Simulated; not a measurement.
Run report: GaN, single-point calculation

System: GaN (slab, 2 atoms in the cell).
Method: DFT, PBE, dispersion d3bj, paw_fr, spin-orbit coupling, PAW set soft_1.

Figures and captions count atoms from 1; the log counts them from 0 in places.

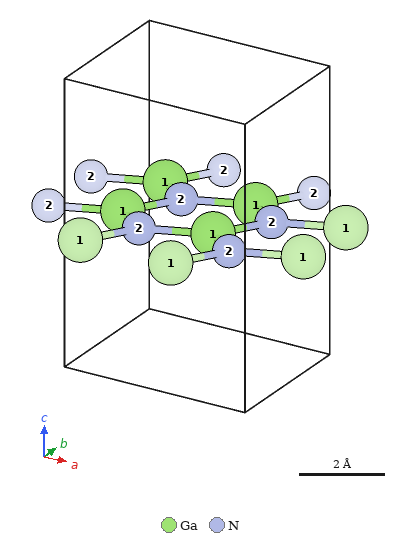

Figure 1. The input geometry (ball-and-stick view of the 2 × 2 repeat of the cell, with the vacuum cut short, seen slightly off an axis; neighbours outside the cell are drawn fainter; atoms are numbered from 1 in the order of the input). An atom can appear more than once, as a periodic image. Near neighbours in the periodic cell (some may lie outside the picture): Ga has 3 N at 1.85 Å; N has 3 Ga at 1.85 Å.

### Input
```yaml
crystal:
  lattice:
    - [3.2065727982, 0.0, 0.0]
    - [-1.6032863991, 2.7769735023, 0.0]
    - [0.0, 0.0, 28.0]
  atoms:
    - { symbol: Ga, position: [0.3333333333, 0.6666666667, 0.5] }
    - { symbol: "N", position: [0.6666666667, 0.3333333333, 0.5] }
  periodic: [true, true, false]
basis:
  ecutwfc: 420
kpoints:
  mp_grid: { grid: [12, 12, 1] }
hamiltonian:
  xc: pbe
  pseudopotentials: { kind: paw_fr, paw: { folder: soft_1 } }
  dispersion: d3bj
scf:
  occupations: { method: gaussian, width: 0.02 }
  mixing: { algorithm: broyden, beta: 0.1, ndim: 16 }
output:
  forces: true
  eigenvalues: true
  stress: true
magnetization:
  noncollinear: true
  spin_orbit: true
```

Run on 1 thread of Arm Neoverse V2, 24 GiB of memory available, shared host.

Command:
```bash
dft run input.yaml --threads 1 --pin off --max-ram 3072MiB --backend cpu --events-out ev --progress --plain --runs-dir out
```

### Log
```
Engine: dft, aarch64-unknown-linux-gnu
Pseudopotentials: kind: paw_fr
Pseudopotential: Ga, paw, valence charge 13, recommended cutoff 420 eV (normal), [file]
Pseudopotential: N, paw, valence charge 5, recommended cutoff 420 eV (normal), [file]
Functional definition: PBE
  parameter kappa = 0.804
  parameter beta = 0.06672455060314922
  exchange = pbe_x(kappa = kappa, mu = beta*pi^2/3)
  correlation = pbe_c(beta = beta)
non-collinear run that drives no moment, with spin-orbit: no starting moment large enough to seed its density (crystal.atoms[].spin), no starting occupations that ask for one, no magnetisation constraint and no magnetic field, so the semilocal B_xc is pinned to zero
Crystal: 2 atoms, lattice volume = 249.328 Å³
Basis set: ecut = 420 eV, 4965 PW (Γ), exchange–correlation on 48×48×384 points (8 copies of the dense FFT grid, shifted against one another)
Bands: 26, of which v1, the nominal top of the filled ones, is band 18 counted from 1 (17 counted from 0)
Symmetry: 12 space group operations + 12 with time reversal
Magnetic group: BNS 187.210 (UNI 1440), of the structure as read, at distance tolerance 6.3e-5 Å
k-points: 19 of 144 (time reversal used)
Projection manifold: j_resolved (fully-relativistic pseudo-atomic orbitals)
Non-local potential: Ga, projectors of the file, resolved by j, l = 0: 2, l = 1: 4, l = 2: 6, l = 3: 2
Non-local potential: N, projectors of the file, resolved by j, l = 0: 2, l = 1: 4, l = 2: 2
PAW form: soft (Blöchl's): semilocal exchange-correlation on the pseudo side does not see the compensation charge
PAW one-centre angular grid: Ga, 590 points (default); XC on 64 Gauss nodes
PAW one-centre angular grid: N, 110 points (default); XC on 64 Gauss nodes
Initial density: superposition of atomic densities (neutral atoms: chi_scale 0, normalization atom)
Initial wavefunctions: pseudopotential atomic-orbital guess
Functional: x = pbe(κ = 0.804, μ = 0.2195149727645171), c = pbe(β = 0.06672455060314922)
SCF iter   1: F=—  HF=-4170.291717 eV  |F-HF|=—  |Δ(HF+E_count)|=         —  Δρ=5.62e-2  dr2=1.02e1  dr2_m=0.00e0 (ungated)  ethr=3.10e-3  |M|=0.00e0 ∫|m|=0.00e0 μB  |m|>n=0.0e0 m-floor=0.0e0 τ_xc=0.0e0  β_m=0.10  ⟨swp⟩=19.5  Hψ=4856  notcnv=0
preconditioner: auto → none  [insulator: Δε(μ)=4.342 eV  Ē_g=16.966 eV  σ=0.020 eV  W_gap=1.00  n_scr=14 (ndim 16)  ℏωp=10.0 eV  f_vac=0.816  D(μ)=0.00/eV (n_scr^D=0)  ε∞_Penn≈1.3]
SCF iter   2: F=—  HF=-4168.816650 eV  |F-HF|=—  |Δ(HF+E_count)|=    1.48e0  Δρ=3.90e-2  dr2=5.10e0  dr2_m=0.00e0 (ungated)  ethr=3.10e-3  |M|=0.00e0 ∫|m|=0.00e0 μB  |m|>n=0.0e0 m-floor=0.0e0 τ_xc=0.0e0  β_m=0.10  ⟨swp⟩=2.4  Hψ=978  notcnv=0  defer=76  κ⁻¹=1.0e0(r=1)
SCF iter   3: F=—  HF=-4167.491467 eV  |F-HF|=—  |Δ(HF+E_count)|=    1.33e0  Δρ=1.50e-2  dr2=2.38e-1  dr2_m=0.00e0 (ungated)  ethr=3.10e-3  |M|=0.00e0 ∫|m|=0.00e0 μB  |m|>n=0.0e0 m-floor=0.0e0 τ_xc=0.0e0  β_m=0.10  ⟨swp⟩=4.4  Hψ=1080  notcnv=0  defer=76  κ⁻¹=5.9e-4(r=2)
SCF iter   4: F=—  HF=-4167.498400 eV  |F-HF|=—  |Δ(HF+E_count)|=   6.93e-3  Δρ=8.72e-3  dr2=1.92e-1  dr2_m=0.00e0 (ungated)  ethr=1.32e-3  |M|=0.00e0 ∫|m|=0.00e0 μB  |m|>n=0.0e0 m-floor=0.0e0 τ_xc=0.0e0  β_m=0.10  ⟨swp⟩=3.7  Hψ=1125  notcnv=0  defer=72  κ⁻¹=9.7e-5(r=3)
SCF iter   5: F=—  HF=-4167.469967 eV  |F-HF|=—  |Δ(HF+E_count)|=   2.84e-2  Δρ=1.09e-3  dr2=2.38e-3  dr2_m=0.00e0 (ungated)  ethr=1.07e-3  |M|=0.00e0 ∫|m|=0.00e0 μB  |m|>n=0.0e0 m-floor=0.0e0 τ_xc=0.0e0  β_m=0.10  ⟨swp⟩=3.1  Hψ=671  notcnv=0  defer=72  κ⁻¹=1.0e-5(r=4)
SCF iter   6: F=—  HF=-4167.471893 eV  |F-HF|=—  |Δ(HF+E_count)|=   1.93e-3  Δρ=1.51e-3  dr2=8.66e-3  dr2_m=0.00e0 (ungated)  ethr=1.32e-5  |M|=0.00e0 ∫|m|=0.00e0 μB  |m|>n=0.0e0 m-floor=0.0e0 τ_xc=0.0e0  β_m=0.10  ⟨swp⟩=3.8  Hψ=1206  notcnv=0  defer=72  κ⁻¹=2.2e-6(r=5)
SCF iter   7: F=—  HF=-4167.469669 eV  |F-HF|=—  |Δ(HF+E_count)|=   2.22e-3  Δρ=6.93e-4  dr2=1.51e-3  dr2_m=0.00e0 (ungated)  ethr=1.32e-5  |M|=0.00e0 ∫|m|=0.00e0 μB  |m|>n=0.0e0 m-floor=0.0e0 τ_xc=0.0e0  β_m=0.10  ⟨swp⟩=3.1  Hψ=867  notcnv=0  defer=72  κ⁻¹=3.8e-7(r=6)
SCF iter   8: F=—  HF=-4167.469295 eV  |F-HF|=—  |Δ(HF+E_count)|=   3.74e-4  Δρ=3.57e-4  dr2=4.29e-4  dr2_m=0.00e0 (ungated)  ethr=8.37e-6  |M|=0.00e0 ∫|m|=0.00e0 μB  |m|>n=0.0e0 m-floor=0.0e0 τ_xc=0.0e0  β_m=0.10  ⟨swp⟩=1.5  Hψ=467  notcnv=0  defer=72  κ⁻¹=1.9e-8(r=7)
SCF iter   9: F=—  HF=-4167.469163 eV  |F-HF|=—  |Δ(HF+E_count)|=   1.32e-4  Δρ=4.35e-5  dr2=5.34e-6  dr2_m=0.00e0 (ungated)  ethr=2.38e-6  |M|=0.00e0 ∫|m|=0.00e0 μB  |m|>n=0.0e0 m-floor=0.0e0 τ_xc=0.0e0  β_m=0.10  ⟨swp⟩=2.9  Hψ=888  notcnv=0  defer=72  κ⁻¹=1.5e-9(r=8)
SCF iter  10: F=—  HF=-4167.469163 eV  |F-HF|=—  |Δ(HF+E_count)|=   5.64e-8  Δρ=5.64e-5  dr2=1.22e-5  dr2_m=0.00e0 (ungated)  ethr=2.97e-8  |M|=0.00e0 ∫|m|=0.00e0 μB  |m|>n=0.0e0 m-floor=0.0e0 τ_xc=0.0e0  β_m=0.10  ⟨swp⟩=2.4  Hψ=821  notcnv=0  defer=72  κ⁻¹=1.3e-9(r=9)
SCF iter  11: F=—  HF=-4167.469162 eV  |F-HF|=—  |Δ(HF+E_count)|=   1.54e-6  Δρ=4.56e-5  dr2=5.13e-6  dr2_m=0.00e0 (ungated)  ethr=2.97e-8  |M|=0.00e0 ∫|m|=0.00e0 μB  |m|>n=0.0e0 m-floor=0.0e0 τ_xc=0.0e0  β_m=0.10  ⟨swp⟩=2.1  Hψ=766  notcnv=0  defer=72  κ⁻¹=7.3e-11(r=10)
SCF iter  12: F=—  HF=-4167.469160 eV  |F-HF|=—  |Δ(HF+E_count)|=   1.48e-6  Δρ=1.02e-5  dr2=1.30e-7  dr2_m=0.00e0 (ungated)  ethr=2.85e-8  |M|=0.00e0 ∫|m|=0.00e0 μB  |m|>n=0.0e0 m-floor=0.0e0 τ_xc=0.0e0  β_m=0.10  ⟨swp⟩=3.1  Hψ=844  notcnv=0  defer=72  κ⁻¹=2.6e-12(r=11)
SCF iter  13: F=-4167.469160 eV  HF=-4167.469160 eV  |F-HF|=3.51e-8  |Δ(HF+E_count)|=   2.32e-8  Δρ=6.34e-6  dr2=5.01e-8  dr2_m=0.00e0 (ungated)  ethr=5.56e-10  |M|=0.00e0 ∫|m|=0.00e0 μB  |m|>n=0.0e0 m-floor=0.0e0 τ_xc=0.0e0  ⟨swp⟩=21.4  Hψ=4111  notcnv=0
SCF 1 converged in 13 iterations: F = -4167.469160 eV  dr2 = 5.01e-8
  greatest PAW one-centre occupation: 0.995 electrons in one spin orbital (limit 2), on the Ga atom at site 0 (counted from 0), in its partial waves of l = 2
```

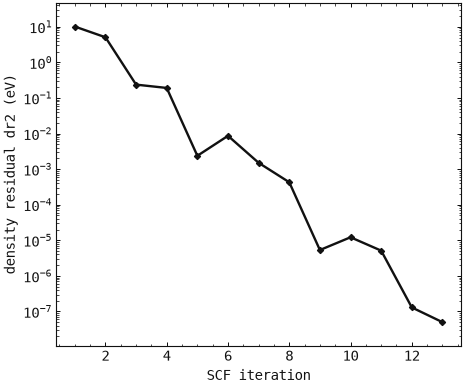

Figure 2. Convergence of the self-consistent field: density residual dr2 against the SCF iteration. The residual falls unevenly and jumps up by a factor of two or more 2 times on the way down.

```
SCF converged after 13 iterations
Stability not checked: this state was not tested for a lower state beside it, because the mixer in use, unlike msr1, does not test its closes by its own steps (another_mixer; see scf.mixing.algorithm and scf.lower_state_search)
Magnetization: |M| = 0.0000 μB,  M = (+0.0000, +0.0000, +0.0000) μB
Absolute magnetization: 0.0000 μB (∫|m|)
  site 0: m = (+0.0000, +0.0000, +0.0000) μB, |m| = 0.0000 μB  (R = 0.76 Å)
  site 1: m = (+0.0000, +0.0000, +0.0000) μB, |m| = 0.0000 μB  (R = 0.76 Å)
Free energy (F): -4167.469160 eV
Harris-Foulkes:  -4167.469160 eV  (|F-HF|=3.51e-8)
Internal energy: -4167.469160 eV  (E = F + TS)
E sigma→0 (E₀):  -4167.469160 eV
Fermi energy:    -4.197916 eV
--- Per-component energies (eV) ---
  E_band       = -269.230061
  E_kinetic    = 238.422762
  E_local      = -22795.067705  (includes V_loc(G=0)·N_el)
  E_nonlocal   = -55.739457
  E_hartree    = 11452.377328
  E_xc         = -121.267696
  E_vxc        = -129.307704  (∫ρ·V_xc dr)
  E_paw        = -2122.617069  (= ΣΔE_a)
  E_vpaw       = -432.298034  (= ΣTr[D̂ρ^β])
  E_aug_tail   = 0.000665  (compensation charges beyond the density's cutoff)
  E_ewald      = 9236.599008
  E_disp       = -0.176995  (pairwise vdW)
  E_smearing   = -0.000000  (= −TS)
  E_closure    = 0.000000  (closes the sum)
  Σ components = -4167.469160   (vs F -4167.469160, Δ=0.00e0)
--- Forces (eV/Å), atoms counted from 1 ---
  atom   1  Ga     0.00000000     0.00000000     0.00000000
  atom   2  N      0.00000000     0.00000000     0.00000000
  max |Σ_I F_I| component: 1.85e-16 eV/Å
--- 2D stress c σ (N/m, compression-positive) ---
       -0.007357      -0.000000       0.000000
        0.000000      -0.007357       0.000000
        0.000000       0.000000       0.000000
  P = ½ c Tr σ = -0.0074 N/m
--- Band table (eV; the first three rows and the last of 19) ---
  k-point 0: bands = ["-20.5863", "-20.5863", "-18.9101", "-18.9101", "-18.5616", "-18.5616", "-18.5118", "-18.5118", "-18.2826", "-18.2826", "-17.6990", "-17.6990", "-7.8773", "-7.8773", "-5.5853", "-5.5853", "-5.5735", "-5.5735", "-3.1063", "-3.1063", "-0.5279 (-0.5286°)", "-0.5279 (-0.5286°)", "-0.1542", "-0.1542", "0.3765", "0.3765"]
  k-point 1: bands = ["-20.5341", "-20.5341", "-18.9013", "-18.9013", "-18.5811", "-18.5811", "-18.4862", "-18.4862", "-18.2868", "-18.2868", "-17.6650", "-17.6650", "-7.7672", "-7.7672", "-6.2038", "-6.2038", "-5.7217", "-5.7217", "-2.6505", "-2.6505", "-0.4317 (-0.4321°)", "-0.4317 (-0.4321°)", "0.0175", "0.0175", "0.4983", "0.4983"]
  k-point 2: bands = ["-20.3961", "-20.3961", "-18.8786", "-18.8786", "-18.5994", "-18.5994", "-18.4454", "-18.4454", "-18.2962", "-18.2962", "-17.5556", "-17.5556", "-7.4578", "-7.4578", "-7.4340", "-7.4340", "-6.0894", "-6.0894", "-1.8650", "-1.8650", "-0.1806 (-0.1808°)", "-0.1806 (-0.1808°)", "0.4871", "0.4871", "0.8559", "0.8559"]
  k-point 18: bands = ["-19.9593", "-19.7787", "-18.8570", "-18.8354", "-18.6920", "-18.4140", "-18.3879", "-18.3846", "-18.3118", "-18.1975", "-16.2863", "-16.1152", "-10.8479", "-10.8432", "-9.5814", "-9.5184", "-5.2966", "-5.2896", "-0.2109", "-0.2098", "2.1247", "2.1332", "3.5903", "3.5970", "4.0645", "4.0827"]
  ° read free of the cell's end (the report's vacuum.weakly_bound_levels)
```

### Key numbers

| quantity | value |
| --- | --- |
| outcome | converged |
| electrons treated | 18 |
| free energy | −4167.4692 eV |
| Fermi energy | −4.198 eV |
| gap on the k-point mesh | 2.18 eV |
| net moment of the cell | 0.00 μB |
| integrated absolute moment | 0.00 μB |
| largest force (length of the vector) | under 0.001 eV/Å |
| wall time | 34 s |
| peak memory | 0.75 GiB |

Settings chosen away from the usual ones: hamiltonian.pseudopotentials set to {"kind": "paw_fr"}; magnetization set to {"noncollinear": true, "spin_orbit": true}; scf.mixing.algorithm set to broyden; scf.mixing.beta set to 0.1; scf.mixing.ndim set to 16.
